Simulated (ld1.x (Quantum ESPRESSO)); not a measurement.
# Pseudopotential generation for Pt: TM, PBE

Task: generate the file, and judge it by its errors in other configurations, its logarithmic derivatives, its ghosts and its cutoff.

Method: ld1.x (Quantum ESPRESSO) 7.5, PBE, scalar-relativistic.

### Step 1. Settings

The settings as typed:

```json
{"element": "platinum (Pt, Z = 78)", "type": "norm-conserving Troullier–Martins (Kleinman–Bylander form)", "frozen core": "[Kr] 4d10 4f14 5s2", "valence charge": "16", "reference configuration": "5p6 5d9 6s1 6p0", "partial waves": "6s (bound): rc 2.20 bohr; 5p (bound): rc 1.85 bohr; 5d (bound): rc 1.25 bohr", "local potential": "all-electron potential smoothed inside 1.30 bohr (lloc = -1)", "core correction": "a·sin(br)/r model core inside 0.60 bohr"}
```

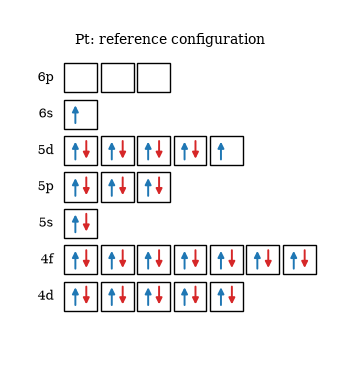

The outer shells as boxes. The arrows follow Hund's rule for the drawing; the calculation itself is spin-unpolarised.

### Step 2. Generating the potential

The input, Pt.in:

```
 &input
   title='Pt', zed=78., rel=1, dft='PBE', iswitch=3,
   config='[Xe] 4f14 5d9 6s1 6p0',
   nld=3, rlderiv=2.40, eminld=-6.0, emaxld=5.0, deld=0.02
 /
 &inputp
   pseudotype=2, tm=.true., lloc=-1, rcloc=1.30,
   nlcc=.true., rcore=0.60,
   file_pseudopw='Pt.UPF', file_wfcaegen='ae.wfc', file_wfcncgen='nc.wfc', file_beta='beta', file_chi='chi'
 /
3
6S  1  0   1.00   0.00  2.20  2.20  0.0
5P  2  1   6.00   0.00  1.85  1.85  0.0
5D  3  2   9.00   0.00  1.25  1.25  0.0
 &test
   configts(1)='5p6 5d9 6s1 6p0'
 /
```

Run with:

```sh
$ ld1.x < Pt.in > Pt.out
```

What the program wrote to Pt.out (without the banner and most projector matrices):

```text
     Program LD1 v.7.5
     --------------------------- All-electron run ----------------------------

     Pt
     scalar relativistic calculation

     atomic number is 78.00
     dft =PBE   lsd =0 sic =0 latt =0  beta=0.20 tr2=1.0E-14
     Exchange-correlation= PBE
                           (   1   4   3   4   0   0   0)
     mesh =1277 r(mesh) =  98.81913 a.u. xmin = -7.00 dx = 0.01250
     1 Ry =  13.60569312 eV, c = 137.03599908

     n l     nl                  e(Ry)          e(Ha)          e(eV)
     1 0     1S 1( 2.00)     -5765.1789     -2882.5894    -78439.2542
     2 0     2S 1( 2.00)     -1012.7710      -506.3855    -13779.4512
     2 1     2P 1( 6.00)      -877.5779      -438.7889    -11940.0552
     3 0     3S 1( 2.00)      -237.8928      -118.9464     -3236.6959
     3 1     3P 1( 6.00)      -198.5305       -99.2653     -2701.1453
     4 0     4S 1( 2.00)       -51.1201       -25.5601      -695.5248
     4 1     4P 1( 6.00)       -38.2145       -19.1072      -519.9347
     3 2     3D 1(10.00)      -155.8883       -77.9441     -2120.9682
     5 0     5S 1( 2.00)        -7.4835        -3.7418      -101.8186
     5 1     5P 1( 6.00)        -4.1173        -2.0586       -56.0182
     4 2     4D 1(10.00)       -22.5518       -11.2759      -306.8335
     4 3     4F 1(14.00)        -5.1506        -2.5753       -70.0775
     5 2     5D 1( 9.00)        -0.4514        -0.2257        -6.1410
     6 0     6S 1( 1.00)        -0.4159        -0.2080        -5.6590
     6 1     6P 1( 0.00)        -0.0618        -0.0309        -0.8404

     final scf error:  8.4E-15 reached in  33 iterations

     Etot =  -36827.040744 Ry,  -18413.520372 Ha, -501057.414987 eV

     Ekin =   41083.472486 Ry,   20541.736243 Ha,  558969.119073 eV
     Encl =  -91527.342179 Ry,  -45763.671089 Ha,-1245292.930048 eV
     Eh   =   14325.193858 Ry,    7162.596929 Ha,  194904.191556 eV
     Exc  =    -708.364909 Ry,    -354.182454 Ha,   -9637.795568 eV

     normalization and overlap integrals

     s(1S/1S) =  1.000000  <r> =   0.0171  <r2> =    0.0004  r(max) =   0.0106
     s(2S/2S) =  1.000000  <r> =   0.0723  <r2> =    0.0062  r(max) =   0.0612
     s(2P/2P) =  1.000000  <r> =   0.0652  <r2> =    0.0052  r(max) =   0.0507
     s(3S/3S) =  1.000000  <r> =   0.1871  <r2> =    0.0400  r(max) =   0.1726
     s(3P/3P) =  1.000000  <r> =   0.1882  <r2> =    0.0411  r(max) =   0.1726
     s(4S/4S) =  1.000000  <r> =   0.4150  <r2> =    0.1944  r(max) =   0.3890
     s(4P/4P) =  1.000000  <r> =   0.4419  <r2> =    0.2219  r(max) =   0.4089
     s(3D/3D) =  1.000000  <r> =   0.1704  <r2> =    0.0340  r(max) =   0.1396
     s(5S/5S) =  1.000000  <r> =   0.9525  <r2> =    1.0184  r(max) =   0.8657
     s(5P/5P) =  1.000000  <r> =   1.1047  <r2> =    1.3824  r(max) =   0.9810
     s(4D/4D) =  1.000000  <r> =   0.4682  <r2> =    0.2534  r(max) =   0.4193
     s(4F/4F) =  1.000000  <r> =   0.5162  <r2> =    0.3247  r(max) =   0.3842
     s(5D/5D) =  1.000000  <r> =   1.6991  <r2> =    3.5189  r(max) =   1.2596
     s(6S/6S) =  1.000000  <r> =   2.9330  <r2> =    9.9362  r(max) =   2.3828
     s(6P/6P) =  1.000000  <r> =   5.0579  <r2> =   31.0052  r(max) =   3.6906

     ------------------------ End of All-electron run ------------------------

     --------------------- Generating NC pseudopotential ---------------------

      Generating local potential from pseudized AE potential:
      Matching radius rcloc =   1.3000

      Local pseudo, rcloc= 1.308 Estimated cut-off energy=    14.87 Ry

      Computing core charge for nlcc:

       r > 0.60 : true rho core
       r < 0.60 : rho core = a sin(br)/r    a= 126.61  b=   4.24

      Integrated core pseudo-charge :  27.84

      Wfc   6S  rcut= 2.211  Using Troullier-Martins method

      Wfc   5P  rcut= 1.856  Using Troullier-Martins method

      Wfc   5D  rcut= 1.244  Using Troullier-Martins method

     ------------------- End of pseudopotential generation -------------------

     [... the all-electron block is printed once more ...]


     Computing logarithmic derivative in   2.39782
     Computing logarithmic derivative in   2.39782
     Computing the partial wave expansion
     R is outside the sphere for l=    0 j= 0.00
     R is outside the sphere for l=    1 j= 0.00
     R is outside the sphere for l=    2 j= 0.00

     ---------------------- Testing the pseudopotential ----------------------

     Pt
     scalar relativistic calculation

     atomic number is 78.00   valence charge is 16.00
     dft =PBE   lsd =0 sic =0 latt =0  beta=0.20 tr2=1.0E-14
     mesh =1277 r(mesh) =  98.81913 xmin = -7.00 dx = 0.01250

     n l     nl             e AE (Ry)        e PS (Ry)    De AE-PS (Ry)
     2 1     5P   1( 6.00)       -4.11726       -4.11726       -0.00000
     3 2     5D   1( 9.00)       -0.45135       -0.45132       -0.00003
     1 0     6S   1( 1.00)       -0.41593       -0.41593        0.00000
     3 1     6P   1( 0.00)       -0.06177       -0.06737        0.00560  !

     eps = 2.9E-15  iter =  6

     Etot =  -36827.040744 Ry,  -18413.520372 Ha, -501057.414987 eV
     Etotps =  -282.521789 Ry,    -141.260895 Ha,   -3843.904768 eV

     Ekin =      68.954691 Ry,      34.477346 Ha,     938.176372 eV
     Encl =    -399.651726 Ry,    -199.825863 Ha,   -5437.538736 eV
     Ehrt =     153.298902 Ry,      76.649451 Ha,    2085.737814 eV
     Ecxc =    -129.753027 Ry,     -64.876513 Ha,   -1765.379862 eV
     (Ecc =    -104.054792 Ry,     -52.027396 Ha,   -1415.737561 eV)
     Epseu=      24.629370 Ry,      12.314685 Ha,     335.099645 eV

     ---------------------- End of pseudopotential test ----------------------
```

Wall time 2.5 s (1 thread of Neoverse-V2, shared host). This counts the later configuration tests of the new file too.

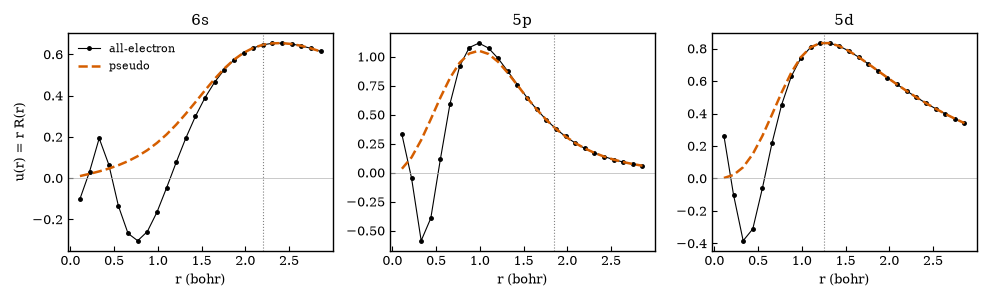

All-electron and pseudo partial waves (6s, 5p, 5d), with the matching radii dotted. The curves join 26 sampled radii, too few to resolve the innermost nodes.

### Step 3. Testing the new file in other configurations

The input, Pt.test.in:

```
 &input
   title='Pt', zed=78., rel=1, dft='PBE', iswitch=2,
   config='[Xe] 4f14 5d9 6s1 6p0'
 /
 &test
   file_pseudo='Pt.UPF', nconf=8,
   configts(1)='5p6 5d9 6s1 6p0',
   configts(2)='5p6 5d9 6s0 6p0',
   configts(3)='5p6 5d8 6s0 6p0',
   configts(4)='5p6 5d7 6s0 6p0',
   configts(5)='5p6 5d9.5 6s0.5 6p0',
   configts(6)='5p6 5d8 6s1 6p0',
   configts(7)='5p6 5d9 6s0 6p1',
   configts(8)='5p6 5d8 6s1 6p1'
 /
```

Run with:

```sh
$ ld1.x < Pt.test.in > Pt.test.out
```

Pt.test.out, the pseudopotential blocks, each with the warnings that came before it:

```text
     ---------------------- Testing the pseudopotential ----------------------

     Pt
     scalar relativistic calculation

     atomic number is 78.00   valence charge is 16.00
     dft =PBE   lsd =0 sic =0 latt =0  beta=0.20 tr2=1.0E-14
     mesh =1277 r(mesh) =  98.81913 xmin = -7.00 dx = 0.01250

     n l     nl             e AE (Ry)        e PS (Ry)    De AE-PS (Ry)
     2 1     5P   1( 6.00)       -4.11726       -4.11726       -0.00000
     3 2     5D   1( 9.00)       -0.45135       -0.45132       -0.00003
     1 0     6S   1( 1.00)       -0.41593       -0.41593        0.00000
     3 1     6P   1( 0.00)       -0.06177       -0.06737        0.00560  !

     eps = 5.7E-16  iter =  6

     Etot =  -36827.040744 Ry,  -18413.520372 Ha, -501057.414987 eV
     Etotps =  -282.521790 Ry,    -141.260895 Ha,   -3843.904770 eV

     Ekin =      68.954692 Ry,      34.477346 Ha,     938.176373 eV
     Encl =    -399.651726 Ry,    -199.825863 Ha,   -5437.538743 eV
     Ehrt =     153.298902 Ry,      76.649451 Ha,    2085.737820 eV
     Ecxc =    -129.753027 Ry,     -64.876513 Ha,   -1765.379863 eV
     (Ecc =    -104.054792 Ry,     -52.027396 Ha,   -1415.737561 eV)
     Epseu=      24.629370 Ry,      12.314685 Ha,     335.099643 eV

     ---------------------- End of pseudopotential test ----------------------

     ---------------------- Testing the pseudopotential ----------------------

     Pt
     [...]
     n l     nl             e AE (Ry)        e PS (Ry)    De AE-PS (Ry)
     2 1     5P   1( 6.00)       -4.72626       -4.72125       -0.00501  !
     3 2     5D   1( 9.00)       -1.05131       -1.05066       -0.00065
     1 0     6S   1( 0.00)       -0.94666       -0.94855        0.00190
     3 1     6P   1( 0.00)       -0.48931       -0.50212        0.01281  !

     eps = 4.0E-15  iter =  7

     Etot =  -36826.365005 Ry,  -18413.182502 Ha, -501048.221089 eV
     Etotps =  -281.844968 Ry,    -140.922484 Ha,   -3834.696145 eV
     dEtot_ae =       0.675739 Ry
     dEtot_ps =       0.676821 Ry,   Delta E=      -0.001082 Ry

     [...]
     ---------------------- End of pseudopotential test ----------------------

     ---------------------- Testing the pseudopotential ----------------------

     Pt
     [...]
     n l     nl             e AE (Ry)        e PS (Ry)    De AE-PS (Ry)
     2 1     5P   1( 6.00)       -5.64791       -5.64217       -0.00574  !
     3 2     5D   1( 8.00)       -1.90197       -1.90078       -0.00120
     1 0     6S   1( 0.00)       -1.62679       -1.62914        0.00235
     3 1     6P   1( 0.00)       -1.05468       -1.07865        0.02397  !

     eps = 5.5E-15  iter =  7

     Etot =  -36824.897554 Ry,  -18412.448777 Ha, -501028.255408 eV
     Etotps =  -280.378284 Ry,    -140.189142 Ha,   -3814.740897 eV
     dEtot_ae =       2.143189 Ry
     dEtot_ps =       2.143505 Ry,   Delta E=      -0.000316 Ry

     [...]
     ---------------------- End of pseudopotential test ----------------------

     Warning: n=1, l=0 expected 0 nodes, found 1
     ---------------------- Testing the pseudopotential ----------------------

     Pt
     [...]
     n l     nl             e AE (Ry)        e PS (Ry)    De AE-PS (Ry)
     2 1     5P   1( 6.00)       -6.67718       -6.67174       -0.00544  !
     3 2     5D   1( 7.00)       -2.84915       -2.84785       -0.00130
     1 0     6S   1( 0.00)       -2.37844       -2.64559        0.26715  !
     3 1     6P   1( 0.00)       -1.70109       -1.74053        0.03944  !

     eps = 1.2E-15  iter = 10

     Etot =  -36822.529665 Ry,  -18411.264833 Ha, -500996.038641 eV
     Etotps =  -278.011215 Ry,    -139.005608 Ha,   -3782.535276 eV
     dEtot_ae =       4.511078 Ry
     dEtot_ps =       4.510575 Ry,   Delta E=       0.000504 Ry

     [...]
     ---------------------- End of pseudopotential test ----------------------

     ---------------------- Testing the pseudopotential ----------------------

     Pt
     [...]
     n l     nl             e AE (Ry)        e PS (Ry)    De AE-PS (Ry)
     2 1     5P   1( 6.00)       -4.03027       -4.02813       -0.00214
     3 2     5D   1( 9.50)       -0.38728       -0.38713       -0.00015
     1 0     6S   1( 0.50)       -0.38679       -0.38782        0.00102
     3 1     6P   1( 0.00)       -0.05090       -0.05566        0.00476

     eps = 2.7E-15  iter =  9

     Etot =  -36827.049767 Ry,  -18413.524884 Ha, -501057.537761 eV
     Etotps =  -282.530339 Ry,    -141.265170 Ha,   -3844.021090 eV
     dEtot_ae =      -0.009024 Ry
     dEtot_ps =      -0.008549 Ry,   Delta E=      -0.000474 Ry

     [...]
     ---------------------- End of pseudopotential test ----------------------

     ---------------------- Testing the pseudopotential ----------------------

     Pt
     [...]
     n l     nl             e AE (Ry)        e PS (Ry)    De AE-PS (Ry)
     2 1     5P   1( 6.00)       -4.93925       -4.93846       -0.00080
     3 2     5D   1( 8.00)       -1.21272       -1.21156       -0.00116
     1 0     6S   1( 1.00)       -1.02650       -1.02535       -0.00114
     3 1     6P   1( 0.00)       -0.53658       -0.55186        0.01528  !

     eps = 6.6E-16  iter =  9

     Etot =  -36826.219990 Ry,  -18413.109995 Ha, -501046.248059 eV
     Etotps =  -281.701500 Ry,    -140.850750 Ha,   -3832.744158 eV
     dEtot_ae =       0.820754 Ry
     dEtot_ps =       0.820290 Ry,   Delta E=       0.000464 Ry

     [...]
     ---------------------- End of pseudopotential test ----------------------

     ---------------------- Testing the pseudopotential ----------------------

     Pt
     [...]
     n l     nl             e AE (Ry)        e PS (Ry)    De AE-PS (Ry)
     2 1     5P   1( 6.00)       -4.26994       -4.25475       -0.01519  !
     3 2     5D   1( 9.00)       -0.59640       -0.58715       -0.00925  !
     1 0     6S   1( 0.00)       -0.52392       -0.51902       -0.00490
     3 1     6P   1( 1.00)       -0.13489       -0.13795        0.00306

     eps = 1.4E-15  iter = 13

     Etot =  -36826.669673 Ry,  -18413.334837 Ha, -501052.366315 eV
     Etotps =  -282.157334 Ry,    -141.078667 Ha,   -3838.946093 eV
     dEtot_ae =       0.371071 Ry
     dEtot_ps =       0.364456 Ry,   Delta E=       0.006615 Ry

     [...]
     ---------------------- End of pseudopotential test ----------------------

     ---------------------- Testing the pseudopotential ----------------------

     Pt
     [...]
     n l     nl             e AE (Ry)        e PS (Ry)    De AE-PS (Ry)
     2 1     5P   1( 6.00)       -4.45626       -4.44336       -0.01290  !
     3 2     5D   1( 8.00)       -0.73195       -0.72114       -0.01082  !
     1 0     6S   1( 1.00)       -0.58012       -0.57186       -0.00825  !
     3 1     6P   1( 1.00)       -0.15448       -0.15923        0.00475

     eps = 5.0E-15  iter = 12

     Etot =  -36826.558011 Ry,  -18413.279005 Ha, -501050.847068 eV
     Etotps =  -282.049421 Ry,    -141.024711 Ha,   -3837.477872 eV
     dEtot_ae =       0.482733 Ry
     dEtot_ps =       0.472368 Ry,   Delta E=       0.010365 Ry

     [...]
     ---------------------- End of pseudopotential test ----------------------
```

Excitation and ionisation energies from 5p6 5d9 6s1 6p0, with the error of the potential. A star marks tests that logged a warning. The frozen-core shift comes from a second all-electron run, not shown, with the core orbitals held at their reference shape; it is that run's ΔE less the relaxed one.

| valence configuration | charge | ΔE all-electron (eV) | error AE − PS (meV) | frozen-core shift (meV) |
| --- | --- | --- | --- | --- |
| 5p6 5d9 6s0 6p0 | +1 | 9.194 | -15 | +4.3 |
| 5p6 5d8 6s0 6p0 | +2 | 29.160 | -4.3 | +5.6 |
| 5p6 5d7 6s0 6p0 * | +3 | 61.376 | +6.9 | +24 |
| 5p6 5d9.5 6s0.5 6p0 | 0 | -0.123 | -6.4 | +3.6 |
| 5p6 5d8 6s1 6p0 | +1 | 11.167 | +6.3 | -0.4 |
| 5p6 5d9 6s0 6p1 | 0 | 5.049 | +90 | +2.0 |
| 5p6 5d8 6s1 6p1 | 0 | 6.568 | +141 | -2.0 |

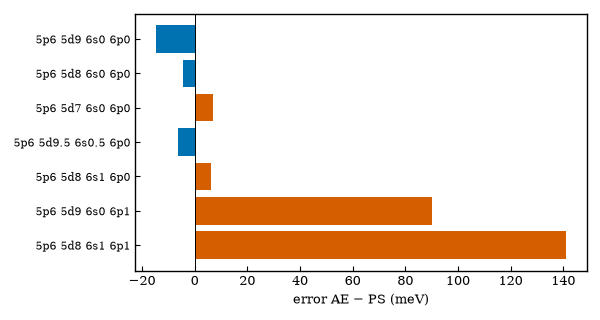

Error of the potential in each test configuration.

### Step 4. Scattering by logarithmic derivatives

Taken from the files of the generation run. The phase is arctan(r·u′/u) with u = r·R, unwrapped, with energies in Ry. A pole is an energy at which the radial function vanishes at the test radius. The pseudo phase is shifted by a multiple of π to meet the all-electron one at the reference energy. Levels narrower than the energy grid can be missing from the poles. The last column is the largest difference on the grid between −1 and +1 Ry.

| channel | radius (bohr) | reference (Ry) | poles AE | poles PS | window around the reference with phases within 0.05 rad (Ry) | largest difference near zero (rad) |
| --- | --- | --- | --- | --- | --- | --- |
| s | 2.40 | -0.42 | 2.62 | 1.68, 4.38 | below 1.2 | 0.032 |
| p | 2.40 | -4.12 | -4.03, 4.66 | -4.03, 3.91 | below 0.1 | 0.206 |
| d | 2.40 | -0.45 | 0.14 | 0.14 | below 3.1 | 0.001 |

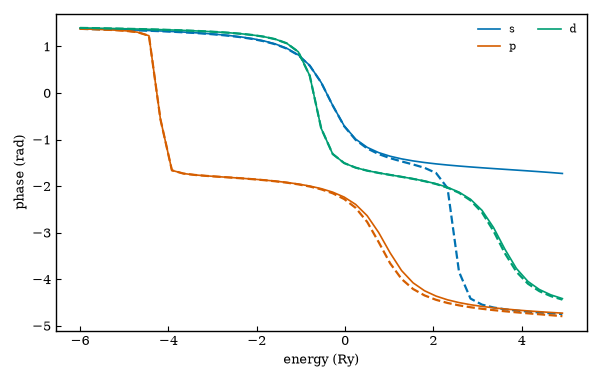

Phases by channel: all-electron solid, pseudo dashed.

### Step 5. Cutoff and ghost test in a Bessel basis

This step uses the generator's waves and projectors in a separate script. Basis: spherical Bessel functions vanishing at 20 bohr, q² up to the cutoff; potential fixed at the reference.

All-electron valence levels (Ry): 6s -0.4159, 5p -4.1173, 6p -0.0618, 5d -0.4513. The lowest levels of each channel (Ry) by cutoff; the last column sums, over occupied levels, occupation times the distance from the level at 400 Ry. A positive value at high cutoff is not a bound level.

| cutoff (Ry) | s #1 | s #2 | p #1 | p #2 | d #1 | f #1 | Σ f·Δε (mRy) |
| --- | --- | --- | --- | --- | --- | --- | --- |
| 8 | -4.9121 | -0.4107 | -2.8191 | -0.0195 | 0.0369 | 0.1140 | 12188.5 |
| 15 | -10.6446 | -0.4133 | -3.9188 | -0.0525 | -0.1936 | 0.1140 | 3512.9 |
| 30 | -14.8614 | -0.4158 | -4.1162 | -0.0663 | -0.4370 | 0.1140 | 135.4 |
| 45 | -15.6235 | -0.4159 | -4.1169 | -0.0671 | -0.4508 | 0.1140 | 7.2 |
| 70 | -15.8081 | -0.4159 | -4.1173 | -0.0673 | -0.4512 | 0.1140 | 1.1 |
| 80 | -15.8149 | -0.4159 | -4.1173 | -0.0673 | -0.4513 | 0.1140 | 0.4 |
| 100 | -15.8191 | -0.4159 | -4.1173 | -0.0673 | -0.4513 | 0.1140 | 0.2 |
| 400 | -15.8197 | -0.4159 | -4.1173 | -0.0673 | -0.4513 | 0.1140 | 0.0 |

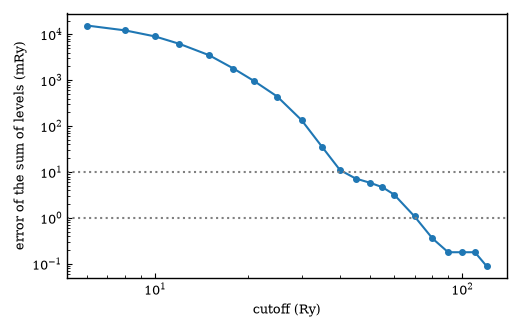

Occupation-weighted error of the valence levels against the cutoff; the dotted lines mark 10 and 1 mRy.

The sum stays within 10 mRy from 45 Ry and within 1 mRy from 80 Ry. The sum leaves out empty levels, which can need more. Ghost test: ghost state, bound below the all-electron valence or empty levels of the same l: s at -215.2 eV.

### Step 6. Results

```
                                                quantity                          value
               cutoffs for 10 and 1 mRy, occupied levels                45 Ry and 80 Ry
                                            bound ghosts                s at -215.24 eV
                            largest test error (AE − PS)  +141 meV, for 5p6 5d8 6s1 6p1
largest phase difference near zero energy, channels read                      0.206 rad
```

It has a bound ghost (s), a state that the atom doesn't have, and that rules the file out. By total energies transferability is poor: the largest error is 141 meV on 6.6 eV, for 5p6 5d8 6s1 6p1. Freezing the core alone would shift it much less, so the error comes from the pseudisation. It counts as of middling hardness, with 45 Ry needed at the looser tolerance. Of the channels read, p scatters worst near zero energy, by up to 0.21 rad. The pseudo curves have a pole with no partner nearby in the atom's: s at 1.68 Ry. At positive energy that is a spurious or a displaced resonance. These are tests on the free atom; a crystal test is still owed.
